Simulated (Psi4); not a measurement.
**C2H8Si (dimethylsilane): OMP2/def2-SVP (density fitting for correlation)**

What is the energy change on altering one bond length of C2H8Si (dimethylsilane) at OMP2/def2-SVP (density fitting for correlation)? 

The results are computed with Psi4 1.11.

4 further runs of the same task are left out: 1 that didn't finish, 3 set aside as unsound or not needed.

### 1 Starting point

C2H8Si: 11 atoms, total charge 0, spin state singlet. SMILES: `C[SiH2]C`. Geometry: relaxed at PBE0-D4/def2-TZVP.

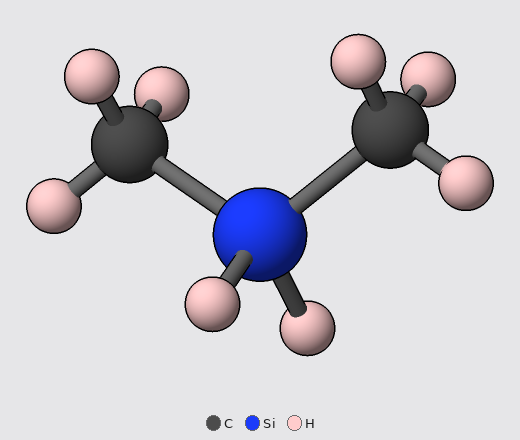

The structure, seen from a chosen angle (carbon dark grey, silicon blue, hydrogen pink).

### 2 A single-point energy at OMP2/def2-SVP (density fitting for correlation)

Input file calc.py:

```python
import psi4

psi4.set_memory(1600000000)
psi4.set_num_threads(1)
psi4.set_output_file('run.log', False)

mol = psi4.geometry("""
0 1
C     -1.98459038     1.82774311    -1.24948691
Si    -0.58430332    -1.23436910    -0.16554001
C      2.54470520    -0.74133956     1.40916877
H     -3.80930992     1.52482001    -2.16581511
H     -0.74020572     2.76769288    -2.60366465
H     -2.27693101     3.10841050     0.34411913
H     -0.26437268    -2.95590960    -2.37368499
H     -2.35289800    -2.49311568     1.63140056
H      3.88943431     0.14210740     0.11413946
H      3.34972853    -2.53601246     2.03599093
H      2.35233108     0.48225811     3.06192324
units bohr
symmetry c1
""")

psi4.set_options({
    'basis': 'def2-SVP',
    'reference': 'rhf',
    'puream': True,
    'e_convergence': 1e-09,
    'd_convergence': 1e-08,
    'scf_type': 'pk',
    'num_frozen_docc': 7,
})

e_tot, wfn = psi4.energy('omp2', molecule=mol, return_wfn=True)
print(f'omp2 energy: {e_tot:.10f} Eh')
```

Run with:

```bash
python calc.py
```

run.log:

```text
[...]
  Running in c1 symmetry.
[...]
  Nuclear repulsion =  114.158504277764436
[...]
  Multiplicity = 1
[...]
  Nalpha       = 17
  Nbeta        = 17
[...]
    Number of basis functions: 86
[...]
   @RHF iter   1:  -369.07881981948151   -5.96754e-01   4.78143e-03 ADIIS/DIIS
[...]
   @RHF iter  10:  -369.19228020099416   -1.42109e-12   1.77854e-09 DIIS
[...]
    Orbital Energies [Eh]
    ---------------------
    Doubly Occupied:
       1A    -68.738098     2A    -11.210626     3A    -11.210599
       4A     -6.110137     5A     -4.220389     6A     -4.220282
       7A     -4.220136     8A     -0.950968     9A     -0.919353
      10A     -0.669828    11A     -0.572584    12A     -0.568340
      13A     -0.547556    14A     -0.547357    15A     -0.452922
      16A     -0.448658    17A     -0.443208
[...]
  @RHF Final Energy:  -369.19228020099416
   => Energetics <=
    Nuclear Repulsion Energy =            114.1585042777644361
    One-Electron Energy =                -734.5994894379871312
    Two-Electron Energy =                 251.2487049592285189
    Total Energy =                       -369.1922802009941620
[...]
 Multipole Moments:
 ------------------------------------------------------------------------------------
     Multipole            Electronic (a.u.)      Nuclear  (a.u.)        Total (a.u.)
 ------------------------------------------------------------------------------------
 L = 1.  Multiply by 2.5417464519 to convert [e a0] to [Debye]
 Dipole X            :         -0.5705623            0.6948138            0.1242515
 Dipole Y            :         -1.1721280            1.4281526            0.2560246
 Dipole Z            :         -0.1619001            0.1971487            0.0352486
 Magnitude           :                                                    0.2867568
[...]
	Warning: cc_lambda option is changed to TRUE
	For this residual convergence, default PCG convergence is:     1.00e-07
[...]
	DF-MP2 Total Energy (a.u.)         :  -369.59177670092026
[...]
	DF-MP2 Total Energy (a.u.)         :  -369.59467936336904
[...]
	DF-OMP2 Total Energy (a.u.)        :  -369.59467936336858
[...]
```

Standard output:

```text
omp2 energy: -369.5946793634 Eh
```

Run time: 22 s. Hardware: 1 thread of Intel Xeon Platinum 8259CL at 2.50GHz (Skylake/Cascade Lake), shared host; peak memory 0.29 GiB.

### 3 The distorted shape

Input file c2h8si.py:

```python
import psi4

psi4.set_memory(1600000000)
psi4.set_num_threads(1)
psi4.set_output_file('output.dat', False)

m = psi4.geometry("""
0 1
C     -1.75070842     0.80316951    -2.52442277
Si    -0.35042136    -2.25894270    -1.44047586
C      2.77858715    -1.76591316     0.13423292
H     -3.57542797     0.50024641    -3.44075097
H     -0.50632377     1.74311928    -3.87860051
H     -2.27693101     3.10841050     0.34411913
H     -0.03049073    -3.98048320    -3.64862084
H     -2.11901604    -3.51768928     0.35646471
H      4.12331626    -0.88246620    -1.16079640
H      3.58361048    -3.56058606     0.76105507
H      2.58621303    -0.54231549     1.78698738
units bohr
symmetry c1
""")

psi4.set_options({
    'puream': True,
    'e_convergence': 1e-09,
    'd_convergence': 1e-08,
    'scf_type': 'pk',
    'num_frozen_docc': 7,
})

e_tot = psi4.energy('omp2/def2-SVP')
print(f'total energy {e_tot:.8f} hartree = {e_tot * 27.211386:.5f} eV')
```

Run with:

```bash
python c2h8si.py
```

output.dat:

```text
[...]
  Running in c1 symmetry.
[...]
  Nuclear repulsion =  111.857844419790425
[...]
  Multiplicity = 1
[...]
  Nalpha       = 17
  Nbeta        = 17
[...]
    Number of basis functions: 86
[...]
   @RHF iter   1:  -368.89424091810997   -7.61408e-01   5.02926e-03 ADIIS/DIIS
[...]
   @RHF iter  12:  -369.05097140966393   -2.72848e-12   2.31304e-09 DIIS
[...]
    Orbital Energies [Eh]
    ---------------------
    Doubly Occupied:
       1A    -68.750344     2A    -11.284448     3A    -11.213504
       4A     -6.122060     5A     -4.232416     6A     -4.232130
       7A     -4.232073     8A     -0.948241     9A     -0.910406
      10A     -0.676695    11A     -0.588544    12A     -0.565051
      13A     -0.557883    14A     -0.487366    15A     -0.463266
      16A     -0.452136    17A     -0.377876
[...]
  @RHF Final Energy:  -369.05097140966393
   => Energetics <=
    Nuclear Repulsion Energy =            111.8578444197904247
    One-Electron Energy =                -729.6287577889728482
    Two-Electron Energy =                 248.7199419595184509
    Total Energy =                       -369.0509714096639300
[...]
 Multipole Moments:
 ------------------------------------------------------------------------------------
     Multipole            Electronic (a.u.)      Nuclear  (a.u.)        Total (a.u.)
 ------------------------------------------------------------------------------------
 L = 1.  Multiply by 2.5417464519 to convert [e a0] to [Debye]
 Dipole X            :         -0.3649063            0.5944141            0.2295078
 Dipole Y            :         -1.9927983            1.8679765           -0.1248217
 Dipole Z            :         -1.0718957            0.7444469           -0.3274487
 Magnitude           :                                                    0.4188997
[...]
	Warning: cc_lambda option is changed to TRUE
	For this residual convergence, default PCG convergence is:     1.00e-07
[...]
	DF-MP2 Total Energy (a.u.)         :  -369.45957595103113
[...]
	DF-MP2 Total Energy (a.u.)         :  -369.46557045890358
[...]
	DF-OMP2 Total Energy (a.u.)        :  -369.46557045890091
[...]
```

On the terminal:

```text
total energy -369.46557046 hartree = -10053.67025 eV
```

Run time: 22 s. Hardware: 1 thread of Intel Xeon Platinum 8259CL at 2.50GHz (Skylake/Cascade Lake), shared host; peak memory 0.29 GiB.

### 4 Results

Level: OMP2/def2-SVP (density fitting for correlation), 7 core orbitals frozen.

| quantity | value |
| --- | --- |
| first shape: total energy | -369.59468 Eh |
| first shape: HOMO energy (Hartree–Fock orbitals) | -12.06 eV |
| first shape: LUMO energy (Hartree–Fock orbitals) | 4.49 eV |
| first shape: HOMO–LUMO gap (Hartree–Fock orbitals) | 16.55 eV |
| first shape: correlation energy (7 core orbitals frozen) | -402.4 mEh |
| distorted shape: total energy | -369.46557 Eh |
| distorted shape: HOMO energy (Hartree–Fock orbitals) | -10.28 eV |
| distorted shape: LUMO energy (Hartree–Fock orbitals) | 1.76 eV |
| distorted shape: HOMO–LUMO gap (Hartree–Fock orbitals) | 12.04 eV |
| distorted shape: correlation energy (7 core orbitals frozen) | -414.6 mEh |
| energy change with the C1–H6 bond stretched from 1.093 to 1.967 Å | 3.513 eV |

What this shows: With the C1–H6 bond stretched from 1.093 to 1.967 Å the energy rises by 3.51 eV (339 kJ/mol). The first shape isn't relaxed at this level, so the change isn't measured from a minimum. A restricted reference can't describe the breaking bond well at this length.
